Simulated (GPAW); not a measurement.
## Dielectric function and optical constants of Cu

Aim: the dielectric function of Cu, and the optical constants that follow from it.

Calculated with GPAW 26.7.0; DFT, PBE, plane-wave PAW (GPAW data sets), scalar-relativistic, RPA, optical limit.

## Step 1: The starting structure

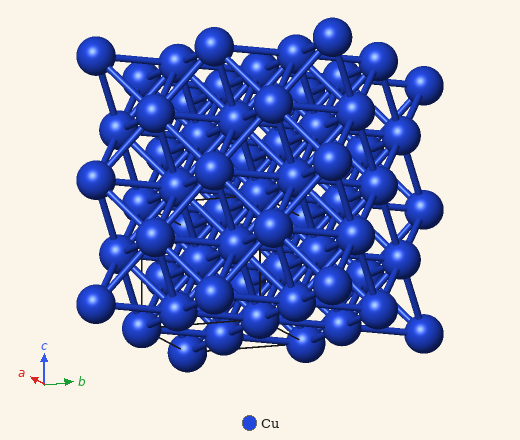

Start, viewed from a free direction; copper blue. 2×2×2 cells are drawn. This picture shows the conventional cell, with its axes. Some periodic images of atoms are drawn too.

## Step 2: Ground state

First the ground state: is it a metal or has it a gap?

This step: DFT, PBE, plane-wave PAW (GPAW data sets), scalar-relativistic, ground state (GPAW 26.7.0).

Input file gs.py:

```python
from ase import Atoms
from ase.dft.bandgap import bandgap
from gpaw import GPAW, PW, FermiDirac

atoms = Atoms(['Cu'],
              cell=[[0.000000000000, 1.807500000000, 1.807500000000],
                    [1.807500000000, 0.000000000000, 1.807500000000],
                    [1.807500000000, 1.807500000000, 0.000000000000]],
              scaled_positions=[[0.000000000000, 0.000000000000, 0.000000000000]],
              pbc=[True, True, True])
atoms.calc = GPAW(mode=PW(500), xc='PBE', kpts={'size': (11, 11, 11), 'gamma': True},
                  occupations=FermiDirac(0.05), maxiter=150, txt='gs.txt')
print('energy (eV)', atoms.get_potential_energy())
print('Fermi level (eV)', atoms.calc.get_fermi_level())
print('valence electrons', atoms.calc.get_number_of_electrons())
print('gap (eV)', bandgap(atoms.calc, output=None)[0])
print('direct gap (eV)', bandgap(atoms.calc, direct=True, output=None)[0])
atoms.calc.write('gs.gpw')
```

On the command line:

```
$ OMP_NUM_THREADS=1 python gs.py
```

Numbers of over 12 decimals in the logs are rounded to 6 here.

Log:

```text
__  _  _
 | _ |_)|_||  |
 |__||  | ||/\| - 26.7.0

Versions:
  Python: 3.12.14
  ASE:    3.29.0
  Numpy:  2.5.5
  Scipy:  1.18.1
  Libxc:  7.0.0

Input parameters:
  mode=PW(ecut=500.0),
  kpts=MonkhorstPack(size=(11, 11, 11), gamma=True),
  maxiter=150,
  occupations=Occupations(name='fermi-dirac', width=0.05, fixmagmom=False),
  xc=XC(name='PBE')

Diagonalizing LCAO Hamiltonian
Converting LCAO to pw mode

       Cu

Atoms  # Å, Bohr magnetons
|   | symbol |        x |        y |        z |    initial magnetic moments |
| 0 |     Cu | 0.000000 | 0.000000 | 0.000000 | ( 0.0000,  0.0000,  0.0000) |

Unit cell  # Å
| periodic |        x |        y |        z |  lengths |    angles |
|      yes | 0.000000 | 1.807500 | 1.807500 | 2.556191 | 60.000000 |
|      yes | 1.807500 | 0.000000 | 1.807500 | 2.556191 | 60.000000 |
|      yes | 1.807500 | 1.807500 | 0.000000 | 2.556191 | 60.000000 |

Number of symmetries: 48
Symmetry operations  # r_c * U_cc + t_c -> r_c
|    | kind |            matrix            |
|  0 |  σ   |  1, 0, 0,  1, 0,-1,  1,-1, 0 |
|  1 |  C2  |  1, 0, 0,  1,-1, 0,  1, 0,-1 |
|  2 |  E   |  1, 0, 0,  0, 1, 0,  0, 0, 1 |
|  3 |  σ   |  1, 0, 0,  0, 0, 1,  0, 1, 0 |
|  4 |  C4  |  1, 0,-1,  1, 0, 0,  1,-1, 0 |
|  5 |  S6  |  1, 0,-1,  1,-1, 0,  1, 0, 0 |
|  6 |  σ   |  1, 0,-1,  0, 1,-1,  0, 0,-1 |
|  7 |  C3  |  1, 0,-1,  0, 0,-1,  0, 1,-1 |
|  8 |  S6  |  1,-1, 0,  1, 0, 0,  1, 0,-1 |
|  9 |  C4  |  1,-1, 0,  1, 0,-1,  1, 0, 0 |
| 10 |  C3  |  1,-1, 0,  0,-1, 1,  0,-1, 0 |
| 11 |  σ   |  1,-1, 0,  0,-1, 0,  0,-1, 1 |
| 12 |  σ   |  0, 1, 0,  1, 0, 0,  0, 0, 1 |
| 13 |  C4  |  0, 1, 0,  0, 1,-1, -1, 1, 0 |
| 14 |  C3  |  0, 1, 0,  0, 0, 1,  1, 0, 0 |
| 15 |  S6  |  0, 1, 0, -1, 1, 0,  0, 1,-1 |
| 16 |  C2  |  0, 1,-1,  1, 0,-1,  0, 0,-1 |
| 17 |  σ   |  0, 1,-1,  0, 1, 0, -1, 1, 0 |
| 18 |  S4  |  0, 1,-1,  0, 0,-1,  1, 0,-1 |
| 19 |  C4  |  0, 1,-1, -1, 1, 0,  0, 1, 0 |
| 20 |  C3  |  0, 0, 1,  1, 0, 0,  0, 1, 0 |
| 21 |  σ   |  0, 0, 1,  0, 1, 0,  1, 0, 0 |
| 22 |  S6  |  0, 0, 1,  0,-1, 1, -1, 0, 1 |
| 23 |  C4  |  0, 0, 1, -1, 0, 1,  0,-1, 1 |
| 24 |  S4  |  0, 0,-1,  1, 0,-1,  0, 1,-1 |
| 25 |  C3  |  0, 0,-1,  0, 1,-1,  1, 0,-1 |
| 26 |  C2  |  0, 0,-1,  0,-1, 0, -1, 0, 0 |
| 27 |  S6  |  0, 0,-1, -1, 0, 0,  0,-1, 0 |
| 28 |  S4  |  0,-1, 1,  1,-1, 0,  0,-1, 0 |
| 29 |  C4  |  0,-1, 1,  0, 0, 1, -1, 0, 1 |
| 30 |  C2  |  0,-1, 1,  0,-1, 0,  1,-1, 0 |
| 31 |  σ   |  0,-1, 1, -1, 0, 1,  0, 0, 1 |
| 32 |  C3  |  0,-1, 0,  1,-1, 0,  0,-1, 1 |
| 33 |  S6  |  0,-1, 0,  0, 0,-1, -1, 0, 0 |
| 34 |  S4  |  0,-1, 0,  0,-1, 1,  1,-1, 0 |
| 35 |  C2  |  0,-1, 0, -1, 0, 0,  0, 0,-1 |
| 36 |  C2  | -1, 1, 0,  0, 1, 0,  0, 1,-1 |
| 37 |  S6  | -1, 1, 0,  0, 1,-1,  0, 1, 0 |
| 38 |  S4  | -1, 1, 0, -1, 0, 1, -1, 0, 0 |
| 39 |  C3  | -1, 1, 0, -1, 0, 0, -1, 0, 1 |
| 40 |  S6  | -1, 0, 1,  0, 0, 1,  0,-1, 1 |
| 41 |  C2  | -1, 0, 1,  0,-1, 1,  0, 0, 1 |
| 42 |  C3  | -1, 0, 1, -1, 1, 0, -1, 0, 0 |
| 43 |  S4  | -1, 0, 1, -1, 0, 0, -1, 1, 0 |
| 44 |  C2  | -1, 0, 0,  0, 0,-1,  0,-1, 0 |
| 45 |  i   | -1, 0, 0,  0,-1, 0,  0, 0,-1 |
| 46 |  σ   | -1, 0, 0, -1, 1, 0, -1, 0, 1 |
| 47 |  C2  | -1, 0, 0, -1, 0, 1, -1, 1, 0 |

BZ-sampling:
  Number of BZ points: 1331
  Number of IBZ points: 56

  Monkhorst-Pack size: [11, 11, 11]
  Monkhorst-Pack shift: [0, 0, 0]

K-points  # in reciprocal-cell coordinates
|     |                                coordinates |     weight |
|   0 | (  0.00000000,   0.00000000,   0.00000000) | 0.00075131 |
|   1 | (  0.09090909,   0.09090909,   0.00000000) | 0.00450789 |
|   2 | (  0.09090909,   0.09090909,   0.09090909) | 0.00601052 |
|   3 | (  0.18181818,   0.09090909,   0.09090909) | 0.00901578 |
|   4 | (  0.18181818,   0.18181818,   0.00000000) | 0.00450789 |
|   5 | (  0.18181818,   0.18181818,   0.09090909) | 0.01803156 |
|   6 | (  0.18181818,   0.18181818,   0.18181818) | 0.00601052 |
|   7 | (  0.27272727,   0.18181818,   0.09090909) | 0.01803156 |
|   8 | (  0.27272727,   0.18181818,   0.18181818) | 0.01803156 |
|   9 | (  0.27272727,   0.27272727,   0.00000000) | 0.00450789 |
| ... |                                            |            |
|  55 | (  0.45454545,   0.45454545,   0.45454545) | 0.00601052 |

Plane wave coefficients: 310
Cutoff: 500.0 eV

Spin-components: 1 (collinear spins)
Bands:           9
Projectors:      6
Spin-degeneracy: 2
Datatype:        complex128

Parallelization:
  kpt:    1
  domain: 1
  band:   1

Density:
  Valence electrons: 11.0
  Components: 1
  Grid points: [14 14 14]
  Charge: 0.0  # |e|

Potential:
  Grid points: [14 14 14]

species:
  Cu:
    name:    Copper
    id:
    Z:       29.0
    valence: 11
    core:    18
    charge:  0.0  # [|e|]
    compensation charges:
      type: gauss
      rc: 0.33  # [Å]
      lmax: 2
    cutoffs:
      filter: 2.06  # [Å]
      core: 2.43  # [Å]
    projectors
    | kind |    occ | energy [eV] | rcut [Å] |
    |   4s |  1.000 |      -4.609 |    1.164 |
    |   4p |  0.000 |      -0.698 |    1.164 |
    |   3d | 10.000 |      -5.039 |    1.058 |
    |    s |        |      22.603 |    1.164 |
    |    p |        |      26.513 |    1.164 |
    |    d |        |      22.172 |    1.058 |

    Using partial waves for Cu as LCAO basis

Reference energy: -45021.451841  # eV

eigensolver:
  PPCG
  Converge bands: occupied
  niter=2

density mixing:
  MSR1-Mixer
  Pratt-step length: 0.05
  Maximum mixing coefficient: 0.75
  Old densities: 10
  SVD Regularization: 0.005
  Good broyden scale: 1.0
  Trust region scale: 1.0
  Backstep threshold: 4.0
  History deletion threshold: 6.0
  Fourier metric: weight=20.0, sigma=0.015

occupation numbers:
  Fermi-Dirac:
    width: 0.0500  # eV

poisson solver:
  ecut: 4000.0  # eV

xc functional:
  name: PBE with 2 nearest neighbor stencil

convergence criteria:
- Maximum [total energy] change in last 3 cyles: 0.0005 eV / valence electron
- Maximum integral of absolute [dens]ity change: 0.0001 electrons / valence electron
- Maximum integral of absolute [eigenst]ate change: 4e-08 eV^2 / valence electron
maximum number of iterations: 150

SCF iterations
|iter     |      energy | eigst |  dens |
|iter:   1||   -4.625299 | +0.09 |       |
|iter:   2||   -4.254010 | -2.31 | -0.89 |
|iter:   3||   -3.686396 | -1.37 | -0.99 |
|iter:   4||   -3.676425 | -4.02 | -1.79 |
|iter:   5||   -3.669134 | -3.38 | -1.95 |
|iter:   6||   -3.669144 | -5.72 | -3.57 |
|iter:   7||   -3.669141c| -6.14 | -3.61 |
|iter:   8||   -3.669141c| -8.35c| -4.50c|

Converged in 8 steps
SCF loop duration: 2.249 s (0.281 s/step)
Energy contributions relative to reference atoms: (reference = -45021.451841)

Energy contributions:
  Kinetic:         -12.220572
  Coulomb:           9.555524
  Zero:              0.073821
  External:          0.000000
  Xc:               -1.077219
  Entropy:          -0.001390
  Spinorbit:         0.000000
  ----------------------------
  Free energy:      -3.669836
  Extrapolated:     -3.669141

dipole moment: (-7.878077, -7.878077, -7.878077)  # |e|*Ang

Fermi level: 8.138
Eigenvalues  # (at kpt = [0.000, 0.000, 0.000])
| band index |      eig [eV] | occ [0-2] |
|          0 |        -1.327 |     2.000 |
|          1 |         5.026 |     2.000 |
|          2 |         5.026 |     2.000 |
|          3 |         5.026 |     2.000 |
|          4 |         5.845 |     2.000 |
|          5 |         5.845 |     2.000 |
|          6 |        33.455 |     0.000 |
|          7 |        33.455 |     0.000 |
|          8 |        33.455 |     0.000 |

No gap
No difference between direct/indirect transitions

--- standard output ---
energy (eV) -3.669141
Fermi level (eV) 8.137771
valence electrons 11.0
gap (eV) 0.0
direct gap (eV) 0.0
```

Run time: 3.5 s. Hardware: 1 thread of Arm Neoverse V2, shared host; peak memory 0.14 GiB.

This step gave:

| Quantity | Value |
| --- | --- |
| energy | -3.669 eV |
| Fermi energy | 8.138 eV |
| electrons | 11 |

There are states at the Fermi level within the smearing, so the occupations stay smeared and the carriers get a Drude term.

## Step 3: Bands for the response

At the fixed density, many empty bands are solved on the mesh of the response, since the spectrum sums over them.

This step: DFT, PBE, plane-wave PAW (GPAW data sets), scalar-relativistic, bands at fixed density (GPAW 26.7.0).

Input file nscf.py:

```python
from ase.dft.bandgap import bandgap
from gpaw import GPAW, FermiDirac

calc = GPAW('gs.gpw').fixed_density(kpts={'size': (24, 24, 24), 'gamma': True}, nbands=21, convergence={'bands': 15},
                                    occupations=FermiDirac(0.05), txt='nscf.txt')
print('gap (eV)', bandgap(calc, output=None)[0])
print('direct gap (eV)', bandgap(calc, direct=True, output=None)[0])
print('top band over the Fermi level (eV)', min(calc.get_eigenvalues(kpt=k)[14] for k in range(len(calc.get_ibz_k_points()))) - calc.get_fermi_level())
calc.write('full.gpw', mode='all')
```

On the command line:

```
$ OMP_NUM_THREADS=1 python nscf.py
```

Log:

```text
Diagonalizing LCAO Hamiltonian
Converting LCAO to pw mode
convergence criteria:
- Maximum integral of absolute [eigenst]ate change: 4e-08 eV^2 / valence electron
maximum number of iterations: 150

SCF iterations
|iter     |      energy | eigst |  dens |
|iter:   1||             | +2.73 |       |
|iter:   2||             | +0.67 |       |
|iter:   3||             | -1.74 |       |
|iter:   4||             | -3.72 |       |
|iter:   5||             | -5.65 |       |
|iter:   6||             | -7.20 |       |
|iter:   7||             | -8.26c|       |
SCF steps: 7
  __  _  _
 | _ |_)|_||  |
 |__||  | ||/\| - 26.7.0

Versions:
  Python: 3.12.14
  ASE:    3.29.0
  Numpy:  2.5.5
  Scipy:  1.18.1
  Libxc:  7.0.0

Input parameters:
  mode=PW(ecut=500.0),
  convergence={'bands': 15},
  gpts=array([14, 14, 14]),
  kpts=MonkhorstPack(size=(24, 24, 24), gamma=True),
  maxiter=150,
  nbands=21,
  occupations=Occupations(name='fermi-dirac', width=0.05, fixmagmom=False),
  parallel={},
  xc=XC(name='PBE')

--- standard output ---
gap (eV) 0.0
direct gap (eV) 0.0
top band over the Fermi level (eV) 32.051423
```

Run time: 28 s. Hardware: 1 thread; peak memory 0.22 GiB.

## Step 4: Dielectric function, RPA

Transitions between filled and empty bands, summed over the zone, give the optical response, so mesh, band count and broadening shape it.

The induced potential is part of this response.

This step: DFT, PBE, plane-wave PAW (GPAW data sets), scalar-relativistic, RPA, optical limit (GPAW 26.7.0).

Input file df.py:

```python
from gpaw.response.df import DielectricFunction

df = DielectricFunction('full.gpw', frequencies={'type': 'nonlinear', 'domega0': 0.03, 'omega2': 8},
                        ecut=50,
                        eta=0.15,
                        nbands=15,
                        rate=0.05,
                        txt='df.txt')
for direction in ['x']:
    df.get_dielectric_function(xc='RPA', direction=direction, filename=f'df_{direction}.csv')
```

On the command line:

```
$ OMP_NUM_THREADS=1 python df.py
```

Log:

```text
Using integrator: PointIntegrator
NonLinearFrequencyDescriptor(from 0.000 to 58.501 eV, 485 points)
Nonperiodic BCs:  [False False False]
Using integrator: PointIntegrator
NonLinearFrequencyDescriptor(from 0.000 to 58.501 eV, 485 points)
Nonperiodic BCs:  [False False False]
Using integrator: PointIntegrator

Calculating chi0 body with:
    Ground state adapter containing:
    Number of spins: 1
    Number of kpoints: 13824
    Number of irreducible kpoints: 413
    Number of completely occupied states: 5
    Number of partially occupied states: 6

    Linear response parametrization:
    q_c: [0.0, 0.0, 0.0]
    Number of frequency points: 485
    Planewave cutoff: 50.0
    Number of bands: 15
    Number of planewaves: 15
    Broadening (eta): 0.15

Integrating chi0 body.

Symmetries of q_c:
    Direct symmetries (Uq -> q): 48
    Indirect symmetries (TUq -> q): 0
In total 48 allowed symmetries.

413 groups of equivalent kpoints. 97.012442% reduction.

Integral kind: spectral function

Calculating chi0 optical extensions with:
    Ground state adapter containing:
    Number of spins: 1
    Number of kpoints: 13824
    Number of irreducible kpoints: 413
    Number of completely occupied states: 5
    Number of partially occupied states: 6

    Linear response parametrization:
    Number of frequency points: 485
    Planewave cutoff: 50.0
    Number of bands: 15
    Number of planewaves: 15
    Broadening (eta): 0.15
Integrating chi0 head and wings.

Symmetries of q_c:
    Direct symmetries (Uq -> q): 48
    Indirect symmetries (TUq -> q): 0
In total 48 allowed symmetries.

413 groups of equivalent kpoints. 97.012442% reduction.

Integral kind: spectral function wings

Calculating drude chi0 with:
    Number of frequency points:485
    Plasma frequency decay rate: 0.05 eV

    Ground state adapter containing:
    Number of spins: 1
    Number of kpoints: 13824
    Number of irreducible kpoints: 413
    Number of completely occupied states: 5
    Number of partially occupied states: 6

Symmetries of q_c:
    Direct symmetries (Uq -> q): 48
    Indirect symmetries (TUq -> q): 0
In total 48 allowed symmetries.

413 groups of equivalent kpoints. 97.012442% reduction.

Integral kind: intraband
Plasma frequency:
[[8.52+0.j 0.  -0.j 0.  -0.j]
 [0.  +0.j 8.52+0.j 0.  -0.j]
 [0.  +0.j 0.  +0.j 8.52+0.j]]
```

It took 6.6 s on 1 thread; peak memory 0.22 GiB.

This step gave:

```
main peak of the optical conductivity above 1 eV, first axis : 4.890 eV
```

Some rows of df_x.csv (energy; Re and Im without local fields; Re and Im with them):

```text
0.000000, 29044.142633, 0.000000, 29044.133709, 0.000000
0.460735, -322.462276, 72.608326, -322.471706, 72.607966
0.943989, -72.544351, 8.873055, -72.555905, 8.871893
1.451455, -24.401349, 3.504981, -24.420460, 3.498837
1.984998, -9.178279, 6.537127, -9.181215, 6.507179
2.546682, -5.273159, 6.289299, -5.256056, 6.277499
3.138794, -2.970241, 6.368357, -2.951285, 6.380534
3.763875, -0.773225, 5.530405, -0.780706, 5.546576
4.424758, -0.802687, 5.110598, -0.808832, 5.105396
5.124608, -2.470029, 5.660622, -2.464201, 5.658821
5.866977, -2.063519, 3.688341, -2.053233, 3.681752
6.655862, -1.263832, 3.131995, -1.241289, 3.140263
7.495775, -1.027660, 2.705164, -1.015733, 2.728101
8.391833, -0.696627, 2.172588, -0.697016, 2.206163
9.349861, -0.514210, 1.796863, -0.540389, 1.819615
10.376517, -0.035267, 1.588575, -0.065283, 1.598241
11.479449, 0.142831, 1.415520, 0.120975, 1.409267
12.667487, 0.217799, 1.438130, 0.197288, 1.427029
13.950874, 0.220408, 1.327107, 0.199060, 1.310850
```

The Im ε, E ∥ x has structure finer than the step of the table below, so its rows give means over 1 eV, whole bins alone (the curve runs from 0.305 to 14.0 eV). Peaks (eV: height): 2.1: 7.09, 2.9: 6.72, 4.1: 6.63, 4.9: 6.97.

The Im ε, E ∥ x by photon energy; means over each step:

```tsv
photon energy (eV)	Im ε, E ∥ x
1	13.3
2	6.04
3	6.23
4	5.65
5	5.78
6	3.63
7	2.92
8	2.40
9	2.02
10	1.61
11	1.49
12	1.46
13	1.44
```

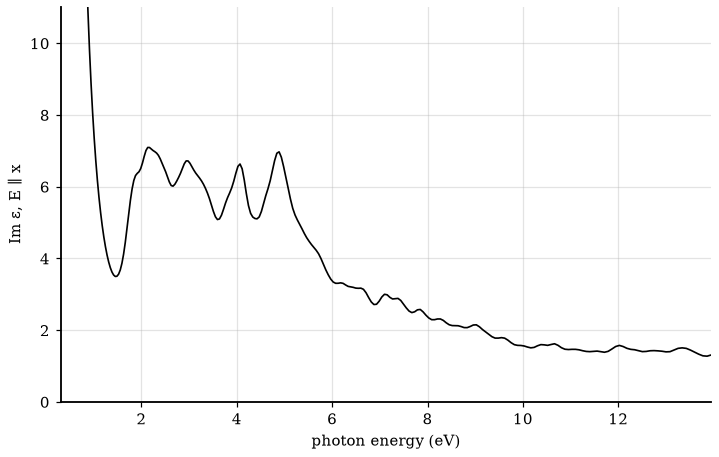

Im ε, E ∥ x, plotted against photon energy. Below 1 eV the curve runs off the scale.

(Continued in part 2 of 2.)

[Machine, clock and banner lines and Python warnings are left out of the logs.]

[Logs are printed without paths, hosts, clocks, repeated set-up lines and the standing remarks that a program may print on its own settings, such as how far it seeks lower states.]

[Hosts, paths, dates, database ids (printed as entryN), source tags and the programs' standing remarks are cut or masked in the printed files.]
